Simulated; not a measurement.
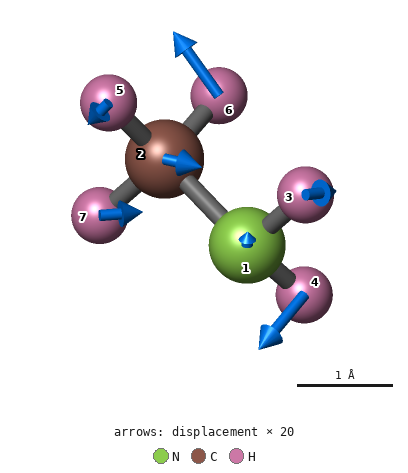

A relaxation of CH₅N. The starting structure is drawn; blue arrows show the displacements, magnified 20 times. The two geometries are superimposed by the best rigid fit.

A ball-and-stick model, seen from a free direction.

It is one of the separated products of a reaction.

Method: RKS PBE0-D4/def2-TZVP.

The input:
```yaml
crystal:
  periodic: [false, false, false]
  atoms:
    - {symbol: N, position_ang: [0.646258, -0.548271, 0.233788]}
    - {symbol: C, position_ang: [0.605013, -1.267852, -1.051856]}
    - {symbol: H, position_ang: [1.291954, 0.236161, 0.181869]}
    - {symbol: H, position_ang: [0.994663, -1.162749, 0.963483]}
    - {symbol: H, position_ang: [0.287535, -0.571530, -1.827481]}
    - {symbol: H, position_ang: [1.576593, -1.690157, -1.316789]}
    - {symbol: H, position_ang: [-0.131226, -2.068645, -0.985534]}
basis:
  gaussian: {orbitals: def2-TZVP}
hamiltonian: {xc: pbe0, dispersion: d4}
relax: {f_tol: 0.005, max_steps: 200}
```

Run as
```bash
dft run in.yaml --threads 4 --pin off --events-out ev --progress --plain --max-ram 9574MiB
```

### Which element moves most?

Hydrogen: up to 0.042 Å, against 0.022 Å for carbon.

### Describe the change and its energy.

The largest moves after the best rigid fit, 0.042 Å, are those of H4 and H6. Largest moves by element: H 0.042 Å, C 0.022 Å, N 0.008 Å. Some distances before and after: N1–C2 1.474 → 1.453 Å, C2–H6 1.092 → 1.100 Å, N1–H3 1.017 → 1.012 Å. Among the angles between lasting bonds that change: N1–C2–H6 112.1° → 115.4°. The energy falls by 0.40 kcal/mol in 5 geometry steps. Largest force component: 0.81 eV/Å at the start, 0.0023 eV/Å at the end. Cost: 7.1 s on 4 threads of Intel Xeon @ 2.50GHz (shared host).
